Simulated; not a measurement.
# A ladder of methods for CH2NSn (SMILES N#[C][SnH2])

CH2NSn: 5 atoms, total charge 0, spin state doublet. SMILES: `N#[C][SnH2]`. The shape was relaxed beforehand at r2SCAN/def2-SVP.

```xyz
5

N     0.8370   -1.5450    1.6794
C     0.5081   -0.8540    0.7975
Sn    0.0135    0.3337   -0.9028
H    -1.6563    0.0395   -1.1845
H     0.3476    1.9522   -0.4310
```

Each level gives the adiabatic electron affinity (to the singlet anion, shapes relaxed at r2SCAN/def2-SVP, no zero-point term) (eV). The values are calculated.

The electron affinity is E(neutral) − E(anion): positive where the electron is bound.

| level | kind | program | value (eV) | CPU time (all runs) |
| --- | --- | --- | --- | --- |
| UHF/def2-TZVPP (core potential) | Hartree–Fock | unnamed code | 1.80 | 7.4 s |
| UBLYP/def2-TZVPP (core potential) | GGA | unnamed code | 2.78 | 3.8 s |
| UPBE/def2-TZVPP (core potential) | GGA | unnamed code | 2.77 | 3.2 s |
| U-r2SCAN/def2-TZVPP (core potential) | meta-GGA | unnamed code | 2.73 | 7.1 s |
| UB3LYP/def2-TZVPP (core potential) | global hybrid | unnamed code | 2.90 | 5.3 s |
| UPBE0-D4/def2-TZVPP (core potential) | global hybrid | unnamed code | 2.74 | 4.6 s |
| U-wB97M-V/def2-TZVPP (core potential) | range-separated hybrid | unnamed code | 2.77 | 15 s |
| RPA@PBE/def2-TZVPP (core potential) | RPA | unnamed code | 2.94 | 8.8 s |

Spin-orbit coupling, which can split open shells on such heavy atoms by tenths of an eV, is left out. The values span 1.80 to 2.94 eV. Times are those of the runs behind each value, whatever else they computed, on shared processors: orders of magnitude only.

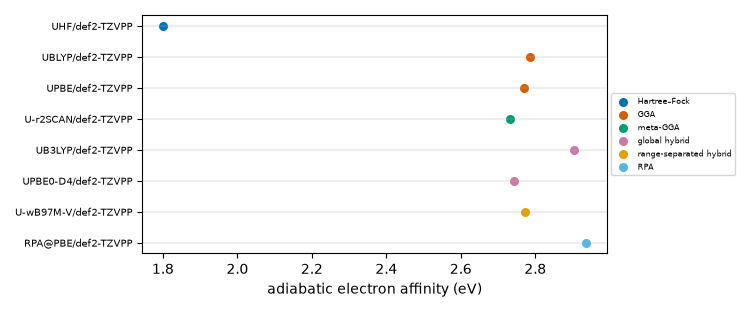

The values of the table, level by level.

Hardware used for the timed run behind this: one thread of Intel Xeon 6975P-C (Granite Rapids). The host was shared, and the program was a development build.
